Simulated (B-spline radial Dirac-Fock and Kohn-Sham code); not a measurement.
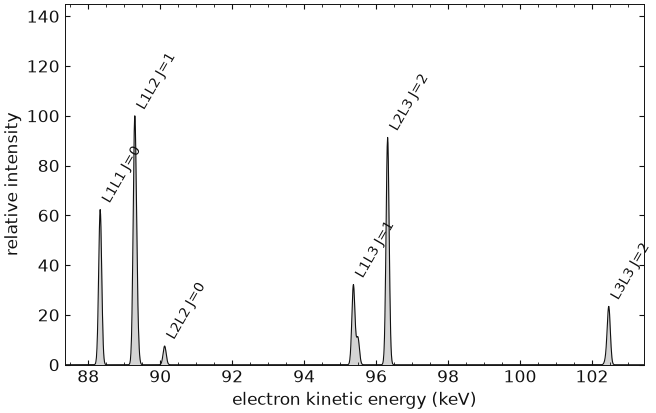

The Auger multiplet of a K hole with both final holes in L123, lines labelled by the leading pair of holes and J, broadened by 100 eV full width. Kinetic energies count from the vacuum level; very weak lines are left out. Lines are named by their largest jj component, which in light atoms can differ from the customary names. The figure is for mendelevium in charge state +2 (Md²⁺) in the configuration [Rn] 5f13, inside a Watson sphere of charge −2 and radius 3 Å that stands in for a crystal. The calculation used Dirac–Fock ΔSCF energies in intermediate coupling of the two holes, Coulomb rates, valence shells as spectators (a radial B-spline solver). The Auger rates hold no Breit term, so K-L1L2 is up to 30 % low in heavy atoms.

Q: How wide is the K level from this decay?

A: 1.48 eV from this multiplet.

Q: Which line is strongest?

A: K-L1L2 J=1 at 89.29 keV, 27 % of the multiplet.
